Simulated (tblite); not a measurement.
# Run report: C3H7Si (charge +1), frequency calculation

- system: C3H7Si, charge +1
- method: GFN2-xTB harmonic vibrations, gas phase (tblite 0.8.0)

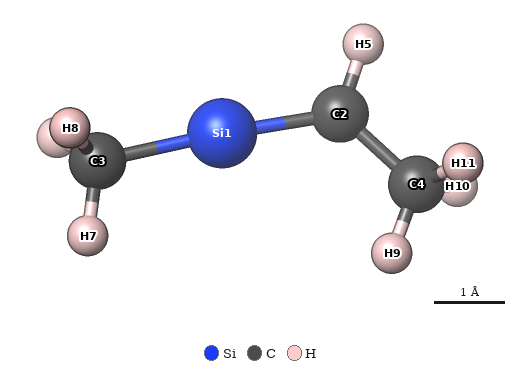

**Figure 1.** The structure as given in the input (ball-and-stick view, seen at a tilt; atoms are numbered from 1 in the order of the input). Bond lengths as drawn: C–C 1.52 Å, C–H 1.08 to 1.10 Å and C–Si 1.75 to 1.86 Å.

**Input file**
```
{"job": {"kind": "ir", "xc": "GFN2-xTB", "basis": "xTB"}, "charge": 1, "multiplicity": 1}
Si    -0.228011    -0.042680     0.952512
C      0.291705     1.178112    -0.184969
C     -0.702757    -1.406257     2.127406
C      1.698880     1.377263    -0.714976
H     -0.432326     1.918224    -0.520539
H     -1.571942    -1.958981     1.752626
H      0.123935    -2.115167     2.246254
H     -0.950218    -1.003555     3.116955
H      2.393504     0.617574    -0.374885
H      1.672056     1.364219    -1.803131
H      2.070603     2.353273    -0.407338
```

The first line tells a small driver script what to run in tblite; the rest is the geometry in Å.

Machine: 1 CPU thread, shared host.

Run as:
```bash
OMP_NUM_THREADS=1 python <driver script> task.json out
```

**Output**
```
mode    cm-1     km/mol
  1     -33.6      0.65
  2      70.6      8.89
  3     137.3      0.59
  4     154.9      3.05
  5     351.4     17.01
  6     428.6      7.79
  7     697.6      3.01
  8     818.3     58.60
  9     827.4     37.83
 10     927.9     93.08
 11     991.5     33.17
 12    1009.5     10.83
 13    1118.1     11.37
 14    1311.5     36.86
 15    1321.1     17.39
 16    1355.7     20.41
 17    1356.0     21.18
 18    1395.9      6.99
 19    1451.9     10.41
 20    1460.4     26.63
 21    2946.3     35.16
 22    2952.6     25.47
 23    2960.9      9.86
 24    2968.3     32.56
 25    3018.3      0.61
 26    3030.9      0.01
 27    3078.8      7.32
ZPE 228.338  H(298)-E 248.930  G(298)-E 149.450 kJ/mol  S 333.65 J/(mol K)
```

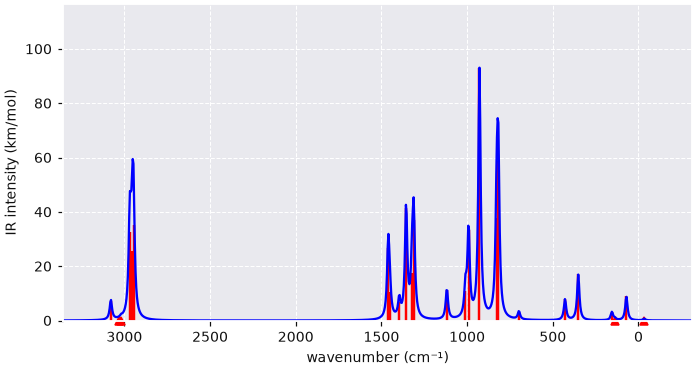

**Figure 2.** Harmonic infrared spectrum, unscaled: sticks (degenerate modes added up, dark ones marked on the axis) with a Lorentzian envelope of 16 cm⁻¹ full width, scaled to the tallest stick; imaginary modes are drawn at negative wavenumbers. 27 modes from 34i to 3079 cm⁻¹, 1 imaginary beyond 8i (34i cm⁻¹): not a clean minimum; so soft a mode can be a shallow saddle, an incomplete relaxation or noise of the force constants. The strongest line is at 928 cm⁻¹ (93 km/mol).

**Results in brief**

```csv
quantity,value
outcome,converged
total energy,−305.1725 eV
zero-point energy,54.5740 kcal/mol
peak memory,0.65 GiB
```

Cost: the GFN2-xTB harmonic vibrations run behind this (11 atoms in its input) took 0.18 s of wall time on one thread of Arm Neoverse V2. The machine was shared with other jobs, which can slow a run.
